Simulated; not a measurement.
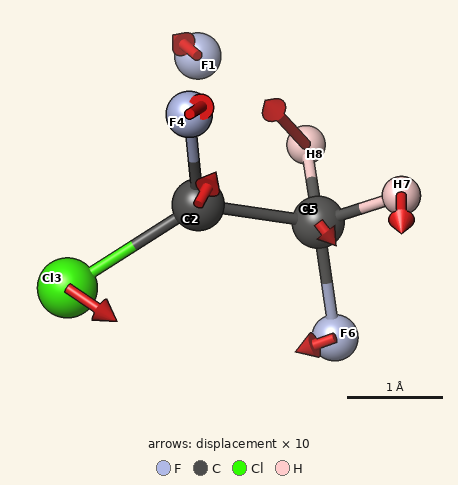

A constrained relaxation of C2H2ClF3. The starting structure is drawn; red arrows show the displacements, 10 times their true length. The two geometries are superimposed by the best rigid fit.

The picture is a ball-and-stick view, seen at a tilt.

The reaction that was planned forms F1–H8 and breaks F1–C2, C5–H8 (atoms numbered from 1 in input order).

These are results of RKS PBE0-D4/def2-SVP, not measurements. Settings: held fixed: the distance between atoms 1 (F) and 8 (H), the distance between atoms 1 (F) and 2 (C), the distance between atoms 5 (C) and 8 (H), counting from 1; force threshold 0.04 eV/Å; at most 150 steps.

What happened in the run?

The largest move after the best rigid fit is that of H8, 0.11 Å. By element the largest moves are H 0.11 Å, Cl 0.07 Å, F 0.06 Å, C 0.05 Å. Near-neighbour distances that change, for instance: C2–F4 1.314 → 1.278 Å, C5–F6 1.354 → 1.345 Å, C5–H7 1.092 → 1.101 Å. Bond angles that change, for instance: C2–C5–H8 98.8° → 91.2°, F6–C5–H8 108.2° → 112.7°, F6–C5–H7 110.7° → 113.8°. The energy falls by 0.125 eV in 7 geometry steps. Largest force component left free by the constraints: 1.4 eV/Å at the start, 0.019 eV/Å at the end.

Time and hardware: the PBE0-D4/def2-SVP run behind this (8 atoms in its input) took 18 s on 4 threads of virtual AMD Turin. Command: `dft run in.yaml --threads 4 --pin off --events-out ev --progress --plain --max-ram 9574MiB`. The host was shared with other jobs. The program was a development build.
